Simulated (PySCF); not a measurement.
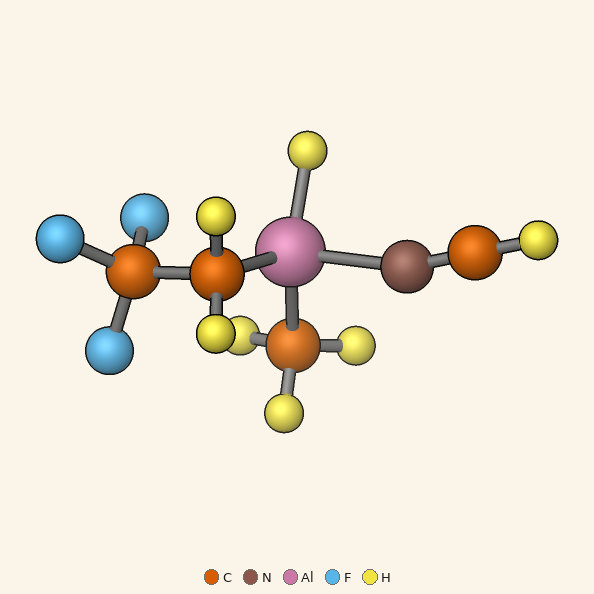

Computed geometry: GFN2-xTB optimisation. No frequency run is at hand to confirm it as a minimum.

Draw it as a skeletal formula.

SMILES: C#[N+][Al@@H-]([CH3])[CH2]C(F)(F)F

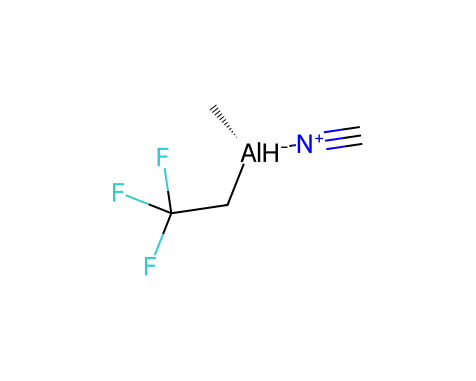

Run time: the TDDFT wB97X-D/def2-SVPD run behind this (16 atoms in its input) took 1.9 min of wall time on one thread of Intel Xeon at 2.7 GHz, with a peak memory of 1.1 GiB. The host was shared with other jobs, which can slow a run.
